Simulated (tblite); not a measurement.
## Run report: BSi2H5, geometry relaxation

BSi2H5, computed with GFN2-xTB geometry optimisation, gas phase (tblite 0.8.0).

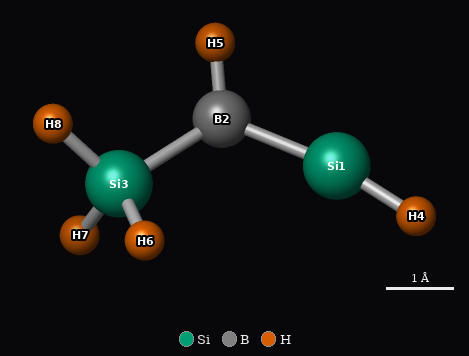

**Figure 1.** The input geometry (ball-and-stick view, seen at a tilt; atoms are numbered from 1 in the order of the input).

### Key numbers

| quantity | value |
| --- | --- |
| outcome | converged |
| total energy | −194.5703 eV |
| hardware | 1 CPU thread, shared host |
| wall time | 0.63 s |
| peak memory | 0.18 GiB |

### Input
```
{"job": {"kind": "relax", "xc": "GFN2-xTB", "basis": "xTB"}, "charge": 0, "multiplicity": 1}
Si    -0.679733    -1.370193    -0.576480
B      0.645675    -0.343853     0.375161
Si     2.034124     0.480875    -0.698523
H     -1.486498    -2.211422    -1.437508
H      0.264201     0.281485     1.257235
H      1.634512     0.519932    -2.041343
H      3.262282    -0.258054    -0.587519
H      2.279086     1.823820    -0.264270
```

The first line tells a small driver script what to run in tblite; the rest is the geometry in Å.

Run as:
```bash
OMP_NUM_THREADS=1 python <driver script> task.json out
```

### The program's output
```
step      E/eV     max force
  0    -194.07058    3.064
  1    -194.31563    1.239
  2    -194.37424    0.915
  3    -194.40782    0.646
  4    -194.44074    0.529
  5    -194.45955    0.469
  6    -194.50143    0.528
  7    -194.51881    0.350
  8    -194.52714    0.233
  9    -194.53135    0.190
 10    -194.53553    0.202
 11    -194.53951    0.202
 12    -194.54356    0.259
 13    -194.54638    0.195
 14    -194.54848    0.192
 15    -194.55069    0.184
 16    -194.55296    0.169
 17    -194.55486    0.162
 18    -194.55605    0.086
 19    -194.55691    0.090
 20    -194.55792    0.102
 21    -194.55916    0.139
 22    -194.56012    0.101
 23    -194.56047    0.048
 24    -194.56058    0.043
 25    -194.56071    0.041
 26    -194.56094    0.063
 27    -194.56121    0.062
 28    -194.56142    0.037
 29    -194.56154    0.031
 30    -194.56165    0.037
 31    -194.56181    0.054
 32    -194.56204    0.060
 33    -194.56224    0.037
 34    -194.56233    0.024
 35    -194.56237    0.015
 36    -194.56240    0.022
 37    -194.56247    0.030
 38    -194.56259    0.046
 39    -194.56276    0.054
 40    -194.56290    0.041
 41    -194.56300    0.024
 42    -194.56308    0.024
 43    -194.56320    0.051
 44    -194.56345    0.078
 45    -194.56384    0.102
 46    -194.56426    0.078
 47    -194.56458    0.040
 48    -194.56472    0.030
 49    -194.56479    0.027
 50    -194.56488    0.035
 51    -194.56501    0.043
 52    -194.56516    0.040
 53    -194.56526    0.022
 54    -194.56533    0.024
 55    -194.56540    0.025
 56    -194.56550    0.042
 57    -194.56570    0.063
 58    -194.56609    0.085
 59    -194.56665    0.091
 60    -194.56714    0.061
 61    -194.56748    0.035
 62    -194.56768    0.036
 63    -194.56778    0.066
 64    -194.56795    0.046
 65    -194.56818    0.034
 66    -194.56858    0.043
 67    -194.56872    0.075
 68    -194.56909    0.088
 69    -194.56934    0.039
 70    -194.56980    0.027
 71    -194.56991    0.040
 72    -194.57000    0.027
 73    -194.57008    0.027
 74    -194.57015    0.027
 75    -194.57019    0.025
 76    -194.57021    0.015
 77    -194.57023    0.013
 78    -194.57025    0.022
 79    -194.57028    0.029
 80    -194.57031    0.025
 81    -194.57033    0.011
 82    -194.57033    0.003
```

### Trajectory as extended XYZ (Å, eV, eV/Å), 26 of the 29 frames kept, from step=0 to step=82
```
8
Properties=species:S:1:pos:R:3:forces:R:3 step=0 energy=-194.07058
Si   -0.6797   -1.3702   -0.5765    1.8820   1.6410   1.2220
B     0.6457   -0.3439    0.3752   -2.1660  -1.3780  -1.6730
Si    2.0341    0.4809   -0.6985   -0.3290  -0.6550   1.4370
H    -1.4865   -2.2114   -1.4375   -0.1960  -0.4060  -0.0630
H     0.2642    0.2815    1.2572   -0.2360   0.0510   0.9410
H     1.6345    0.5199   -2.0413   -0.1780   0.1440  -1.7640
H     3.2623   -0.2581   -0.5875    0.8750  -0.2000  -0.1710
H     2.2791    1.8238   -0.2643    0.3480   0.8030   0.0710
8
Properties=species:S:1:pos:R:3:forces:R:3 step=3 energy=-194.40782
Si   -0.6457   -1.3396   -0.5648   -0.4170  -0.2760  -0.4090
B     0.5687   -0.3598    0.3443   -0.1680   0.5470   0.2290
Si    2.0165    0.4557   -0.6601    0.0240   0.0020  -0.1830
H    -1.4798   -2.2155   -1.4223    0.1310  -0.0110   0.2270
H     0.2580    0.2659    1.2894   -0.1120  -0.3270   0.3640
H     1.6378    0.5268   -2.0994    0.2570   0.0410  -0.0230
H     3.3025   -0.2643   -0.5967    0.1580   0.0950  -0.1080
H     2.2956    1.8534   -0.2636    0.1280  -0.0720  -0.0970
8
Properties=species:S:1:pos:R:3:forces:R:3 step=6 energy=-194.50143
Si   -0.6678   -1.3359   -0.5983    0.1900   0.3260   0.3690
B     0.4794   -0.2806    0.3383    0.1600   0.1870  -0.1900
Si    2.0127    0.4448   -0.6699    0.0710   0.1700  -0.0310
H    -1.4689   -2.2412   -1.3884   -0.2420  -0.3290  -0.2340
H     0.2283    0.1934    1.3878   -0.0730  -0.2280   0.0260
H     1.6917    0.5369   -2.1353    0.1750  -0.0510   0.1960
H     3.3475   -0.2462   -0.6231   -0.3350   0.1490  -0.0200
H     2.3308    1.8513   -0.2843    0.0540  -0.2230  -0.1150
8
Properties=species:S:1:pos:R:3:forces:R:3 step=9 energy=-194.53135
Si   -0.6715   -1.3217   -0.5889   -0.0710  -0.0720   0.0060
B     0.4706   -0.2396    0.3276    0.0080  -0.0170  -0.0590
Si    2.0149    0.4550   -0.6762   -0.1120   0.0320   0.1090
H    -1.4780   -2.2661   -1.3898    0.0730   0.0970   0.1030
H     0.2151    0.1528    1.4145    0.0280  -0.1340  -0.1070
H     1.7225    0.5356   -2.1293    0.0640  -0.0320  -0.0580
H     3.3329   -0.2297   -0.6317   -0.1110  -0.0160   0.0280
H     2.3472    1.8363   -0.2993    0.1210   0.1440  -0.0220
8
Properties=species:S:1:pos:R:3:forces:R:3 step=12 energy=-194.54356
Si   -0.6799   -1.3218   -0.5790   -0.0160  -0.0870  -0.0780
B     0.4625   -0.2243    0.3116   -0.0870  -0.0890   0.0520
Si    2.0008    0.4710   -0.6656    0.0580   0.1710  -0.1860
H    -1.4743   -2.2667   -1.3759   -0.0350   0.0170   0.0360
H     0.2127    0.1083    1.4119    0.0270  -0.0090   0.0590
H     1.7497    0.5293   -2.1344    0.0010   0.0010   0.0340
H     3.3058   -0.2248   -0.6300    0.0030  -0.0910   0.0950
H     2.3764    1.8516   -0.3118    0.0490   0.0870  -0.0120
8
Properties=species:S:1:pos:R:3:forces:R:3 step=18 energy=-194.55605
Si   -0.6767   -1.3393   -0.5846    0.0340  -0.0300  -0.0390
B     0.4585   -0.2242    0.2998   -0.0220   0.0440  -0.0190
Si    1.9960    0.5187   -0.6773   -0.0160  -0.0720   0.0430
H    -1.5010   -2.2767   -1.3645    0.0050   0.0460   0.0520
H     0.2251    0.0635    1.4215    0.0460  -0.0260  -0.0430
H     1.7687    0.5316   -2.1472   -0.0050   0.0610   0.0050
H     3.2661   -0.2461   -0.5879   -0.0150   0.0210   0.0520
H     2.4171    1.8952   -0.3330   -0.0270  -0.0440  -0.0510
8
Properties=species:S:1:pos:R:3:forces:R:3 step=21 energy=-194.55916
Si   -0.6654   -1.3467   -0.5922    0.0080  -0.0230   0.0170
B     0.4538   -0.2147    0.2919   -0.0690  -0.0250  -0.0140
Si    1.9931    0.5184   -0.6735    0.0020   0.0610  -0.1250
H    -1.5128   -2.2762   -1.3556    0.0140   0.0470   0.0250
H     0.2368    0.0478    1.4213    0.0160  -0.0150  -0.0160
H     1.7716    0.5453   -2.1516    0.0210   0.0140   0.1010
H     3.2549   -0.2493   -0.5648    0.0390  -0.0120   0.0280
H     2.4217    1.8980   -0.3489   -0.0290  -0.0470  -0.0160
8
Properties=species:S:1:pos:R:3:forces:R:3 step=24 energy=-194.56058
Si   -0.6595   -1.3538   -0.5942   -0.0080  -0.0230   0.0350
B     0.4475   -0.2092    0.2849    0.0040   0.0110  -0.0160
Si    1.9907    0.5236   -0.6784    0.0070  -0.0070   0.0030
H    -1.5198   -2.2731   -1.3485   -0.0190   0.0090  -0.0180
H     0.2447    0.0344    1.4202    0.0050  -0.0030   0.0000
H     1.7769    0.5536   -2.1488    0.0120  -0.0040  -0.0180
H     3.2484   -0.2518   -0.5485    0.0140   0.0050   0.0030
H     2.4247    1.8989   -0.3599   -0.0160   0.0120   0.0110
8
Properties=species:S:1:pos:R:3:forces:R:3 step=27 energy=-194.56121
Si   -0.6602   -1.3628   -0.5846   -0.0010  -0.0230  -0.0190
B     0.4469   -0.2075    0.2798    0.0000   0.0100   0.0200
Si    1.9928    0.5237   -0.6819    0.0070  -0.0300   0.0540
H    -1.5260   -2.2676   -1.3519   -0.0160   0.0120   0.0070
H     0.2489    0.0331    1.4175    0.0150   0.0010  -0.0080
H     1.7804    0.5543   -2.1500    0.0160  -0.0060  -0.0520
H     3.2524   -0.2511   -0.5437   -0.0140   0.0270  -0.0080
H     2.4185    1.9005   -0.3586   -0.0070   0.0090   0.0060
8
Properties=species:S:1:pos:R:3:forces:R:3 step=30 energy=-194.56165
Si   -0.6579   -1.3722   -0.5802    0.0190   0.0040  -0.0170
B     0.4433   -0.2041    0.2760   -0.0020  -0.0200   0.0050
Si    1.9937    0.5220   -0.6815   -0.0180   0.0170  -0.0230
H    -1.5344   -2.2622   -1.3517   -0.0200   0.0050   0.0080
H     0.2550    0.0291    1.4161    0.0050   0.0060   0.0090
H     1.7865    0.5562   -2.1550    0.0260  -0.0190   0.0190
H     3.2537   -0.2484   -0.5374   -0.0030   0.0160  -0.0080
H     2.4137    1.9022   -0.3597   -0.0080  -0.0090   0.0070
8
Properties=species:S:1:pos:R:3:forces:R:3 step=33 energy=-194.56224
Si   -0.6518   -1.3842   -0.5795    0.0020   0.0170   0.0030
B     0.4398   -0.2042    0.2734    0.0200  -0.0120  -0.0290
Si    1.9906    0.5239   -0.6832   -0.0140   0.0150  -0.0310
H    -1.5505   -2.2539   -1.3492   -0.0060   0.0030   0.0050
H     0.2639    0.0243    1.4160   -0.0090  -0.0050   0.0140
H     1.8024    0.5520   -2.1596    0.0030  -0.0120   0.0290
H     3.2523   -0.2395   -0.5326    0.0180  -0.0060   0.0060
H     2.4070    1.9042   -0.3585   -0.0140   0.0010   0.0030
8
Properties=species:S:1:pos:R:3:forces:R:3 step=36 energy=-194.56240
Si   -0.6515   -1.3857   -0.5784   -0.0080   0.0100  -0.0090
B     0.4423   -0.2066    0.2721    0.0040   0.0010   0.0080
Si    1.9903    0.5242   -0.6850    0.0170  -0.0070   0.0130
H    -1.5538   -2.2509   -1.3494   -0.0020   0.0020   0.0100
H     0.2649    0.0255    1.4151   -0.0020  -0.0140  -0.0100
H     1.8049    0.5490   -2.1588   -0.0030  -0.0040  -0.0130
H     3.2544   -0.2374   -0.5327    0.0050   0.0050   0.0050
H     2.4022    1.9044   -0.3562   -0.0110   0.0080  -0.0040
8
Properties=species:S:1:pos:R:3:forces:R:3 step=39 energy=-194.56276
Si   -0.6519   -1.3832   -0.5813   -0.0150   0.0060  -0.0080
B     0.4488   -0.2105    0.2682   -0.0250  -0.0020   0.0480
Si    1.9944    0.5237   -0.6862    0.0180  -0.0050   0.0130
H    -1.5643   -2.2443   -1.3433   -0.0090  -0.0100  -0.0040
H     0.2666    0.0181    1.4122    0.0140  -0.0120  -0.0270
H     1.8103    0.5417   -2.1604    0.0050   0.0010  -0.0090
H     3.2617   -0.2317   -0.5271    0.0050   0.0200   0.0020
H     2.3881    1.9089   -0.3554    0.0070   0.0030  -0.0150
8
Properties=species:S:1:pos:R:3:forces:R:3 step=45 energy=-194.56384
Si   -0.6682   -1.3751   -0.5915   -0.0190  -0.0030   0.0030
B     0.4521   -0.2219    0.2611    0.0400  -0.0310  -0.0880
Si    2.0013    0.5260   -0.6855   -0.0080  -0.0070   0.0140
H    -1.6073   -2.2339   -1.3271    0.0170   0.0190  -0.0030
H     0.2836   -0.0235    1.4086    0.0010   0.0220   0.0660
H     1.8438    0.5210   -2.1634   -0.0150  -0.0040  -0.0020
H     3.2852   -0.1957   -0.5018   -0.0130   0.0160   0.0180
H     2.3632    1.9257   -0.3737   -0.0020  -0.0120  -0.0070
8
Properties=species:S:1:pos:R:3:forces:R:3 step=48 energy=-194.56472
Si   -0.6883   -1.3644   -0.5985    0.0000   0.0040   0.0000
B     0.4676   -0.2463    0.2530   -0.0010  -0.0020   0.0230
Si    2.0093    0.5228   -0.6833    0.0070  -0.0040  -0.0100
H    -1.6388   -2.2217   -1.3204    0.0180   0.0170  -0.0040
H     0.2995   -0.0418    1.4034    0.0030  -0.0080   0.0020
H     1.8597    0.5012   -2.1604   -0.0070  -0.0080  -0.0280
H     3.3101   -0.1622   -0.4806   -0.0170   0.0130   0.0160
H     2.3346    1.9351   -0.3865   -0.0030  -0.0130   0.0010
8
Properties=species:S:1:pos:R:3:forces:R:3 step=51 energy=-194.56501
Si   -0.6916   -1.3626   -0.6008    0.0080   0.0170   0.0160
B     0.4729   -0.2543    0.2512    0.0020   0.0110   0.0230
Si    2.0116    0.5214   -0.6855   -0.0350  -0.0020  -0.0250
H    -1.6506   -2.2120   -1.3172    0.0020  -0.0030  -0.0210
H     0.3076   -0.0514    1.4024    0.0060  -0.0130  -0.0020
H     1.8671    0.4929   -2.1650    0.0020  -0.0090   0.0060
H     3.3151   -0.1482   -0.4676    0.0150  -0.0060   0.0080
H     2.3215    1.9367   -0.3907    0.0000   0.0050  -0.0040
8
Properties=species:S:1:pos:R:3:forces:R:3 step=54 energy=-194.56533
Si   -0.7011   -1.3541   -0.6015    0.0060   0.0050   0.0000
B     0.4778   -0.2623    0.2520    0.0000   0.0060  -0.0050
Si    2.0107    0.5201   -0.6895   -0.0040   0.0020   0.0120
H    -1.6613   -2.2038   -1.3171    0.0050   0.0050  -0.0150
H     0.3171   -0.0687    1.4047    0.0130   0.0000   0.0150
H     1.8770    0.4806   -2.1696   -0.0010  -0.0140   0.0130
H     3.3226   -0.1283   -0.4518   -0.0020  -0.0160  -0.0070
H     2.3108    1.9390   -0.4005   -0.0160   0.0130  -0.0120
8
Properties=species:S:1:pos:R:3:forces:R:3 step=57 energy=-194.56570
Si   -0.7053   -1.3426   -0.6006   -0.0140  -0.0280  -0.0300
B     0.4816   -0.2646    0.2583   -0.0240   0.0020   0.0180
Si    2.0078    0.5187   -0.6895    0.0540   0.0060   0.0320
H    -1.6521   -2.2018   -1.3267    0.0190   0.0270   0.0070
H     0.3203   -0.0702    1.4111    0.0180   0.0020   0.0060
H     1.8720    0.4709   -2.1681   -0.0050  -0.0100  -0.0030
H     3.3233   -0.1280   -0.4519   -0.0320   0.0040  -0.0120
H     2.3060    1.9401   -0.4057   -0.0170  -0.0030  -0.0190
8
Properties=species:S:1:pos:R:3:forces:R:3 step=60 energy=-194.56714
Si   -0.7215   -1.3112   -0.6046    0.0090  -0.0250  -0.0060
B     0.4960   -0.2837    0.2731   -0.0250  -0.0060   0.0350
Si    2.0041    0.5135   -0.6890    0.0610   0.0060   0.0070
H    -1.6592   -2.1581   -1.3544   -0.0010   0.0250   0.0050
H     0.3706   -0.1122    1.4345   -0.0150  -0.0130  -0.0210
H     1.8867    0.4109   -2.1676   -0.0090  -0.0020   0.0160
H     3.3322   -0.0914   -0.4152   -0.0270   0.0330  -0.0140
H     2.2449    1.9547   -0.4499    0.0090  -0.0170  -0.0230
8
Properties=species:S:1:pos:R:3:forces:R:3 step=63 energy=-194.56778
Si   -0.7385   -1.3024   -0.6108    0.0520   0.0180   0.0360
B     0.5075   -0.3069    0.2663    0.0070  -0.0210  -0.0200
Si    2.0109    0.5124   -0.6903   -0.0120   0.0100  -0.0030
H    -1.7133   -2.1145   -1.3491   -0.0090   0.0130  -0.0130
H     0.4153   -0.1733    1.4350   -0.0380  -0.0120   0.0010
H     1.9316    0.3650   -2.1684   -0.0120  -0.0040   0.0300
H     3.3523   -0.0274   -0.3657    0.0000   0.0140  -0.0100
H     2.1879    1.9695   -0.4904    0.0120  -0.0180  -0.0220
8
Properties=species:S:1:pos:R:3:forces:R:3 step=66 energy=-194.56858
Si   -0.7494   -1.2769   -0.6123    0.0190  -0.0200  -0.0040
B     0.5231   -0.3260    0.2740   -0.0120  -0.0190  -0.0110
Si    2.0104    0.5094   -0.6884    0.0070   0.0060   0.0210
H    -1.7226   -2.0833   -1.3602   -0.0060   0.0200  -0.0030
H     0.4337   -0.2100    1.4432   -0.0230   0.0030   0.0370
H     1.9427    0.3230   -2.1595   -0.0170  -0.0020  -0.0220
H     3.3620    0.0132   -0.3456    0.0250   0.0010   0.0000
H     2.1539    1.9732   -0.5246    0.0060   0.0120  -0.0170
8
Properties=species:S:1:pos:R:3:forces:R:3 step=72 energy=-194.57000
Si   -0.7495   -1.2542   -0.6135   -0.0060  -0.0110  -0.0060
B     0.5472   -0.3611    0.2965    0.0130   0.0100   0.0080
Si    2.0133    0.4991   -0.6810   -0.0200  -0.0120   0.0010
H    -1.7519   -1.9920   -1.3923   -0.0040  -0.0010  -0.0030
H     0.4717   -0.2827    1.4712   -0.0020  -0.0020  -0.0030
H     1.9639    0.2346   -2.1431   -0.0060  -0.0060  -0.0020
H     3.3879    0.1030   -0.3050    0.0160  -0.0040   0.0040
H     2.0711    1.9758   -0.6061    0.0090   0.0260   0.0010
8
Properties=species:S:1:pos:R:3:forces:R:3 step=75 energy=-194.57019
Si   -0.7390   -1.2710   -0.6112    0.0110   0.0060   0.0020
B     0.5373   -0.3447    0.2963   -0.0210  -0.0090  -0.0090
Si    2.0104    0.5029   -0.6808    0.0060   0.0060  -0.0040
H    -1.7360   -2.0161   -1.3907    0.0010   0.0000   0.0020
H     0.4512   -0.2558    1.4695    0.0050   0.0000  -0.0030
H     1.9462    0.2632   -2.1469   -0.0120  -0.0100   0.0020
H     3.3794    0.0663   -0.3244    0.0030   0.0070   0.0030
H     2.1042    1.9777   -0.5850    0.0070   0.0000   0.0060
8
Properties=species:S:1:pos:R:3:forces:R:3 step=78 energy=-194.57025
Si   -0.7374   -1.2719   -0.6116   -0.0040  -0.0060  -0.0060
B     0.5350   -0.3429    0.2971    0.0120   0.0190  -0.0020
Si    2.0101    0.5036   -0.6803   -0.0020  -0.0020   0.0020
H    -1.7295   -2.0222   -1.3915   -0.0040  -0.0030  -0.0030
H     0.4455   -0.2485    1.4695    0.0050  -0.0020  -0.0020
H     1.9376    0.2676   -2.1468   -0.0070  -0.0080   0.0040
H     3.3784    0.0593   -0.3295   -0.0010   0.0050   0.0000
H     2.1140    1.9775   -0.5802    0.0020  -0.0030   0.0060
8
Properties=species:S:1:pos:R:3:forces:R:3 step=81 energy=-194.57033
Si   -0.7324   -1.2771   -0.6117    0.0000   0.0010   0.0010
B     0.5314   -0.3364    0.2973    0.0070   0.0070   0.0050
Si    2.0093    0.5045   -0.6798   -0.0040  -0.0010   0.0030
H    -1.7249   -2.0243   -1.3940   -0.0040  -0.0040  -0.0030
H     0.4430   -0.2434    1.4700    0.0010  -0.0010  -0.0050
H     1.9286    0.2676   -2.1457    0.0000   0.0000   0.0010
H     3.3768    0.0543   -0.3340    0.0000  -0.0010   0.0000
H     2.1218    1.9773   -0.5753    0.0000  -0.0010  -0.0010
8
Properties=species:S:1:pos:R:3:forces:R:3 step=82 energy=-194.57033
Si   -0.7324   -1.2770   -0.6118    0.0010   0.0010   0.0010
B     0.5315   -0.3361    0.2972    0.0010   0.0010   0.0030
Si    2.0091    0.5047   -0.6797   -0.0010   0.0010   0.0010
H    -1.7254   -2.0239   -1.3941   -0.0020  -0.0020  -0.0010
H     0.4437   -0.2444    1.4700    0.0000   0.0000  -0.0020
H     1.9290    0.2669   -2.1455    0.0000   0.0010   0.0000
H     3.3767    0.0548   -0.3335    0.0000   0.0000   0.0000
H     2.1214    1.9775   -0.5760    0.0000  -0.0010  -0.0010
```

Hardware used: one thread of Arm Neoverse V2. The machine was shared with other jobs.
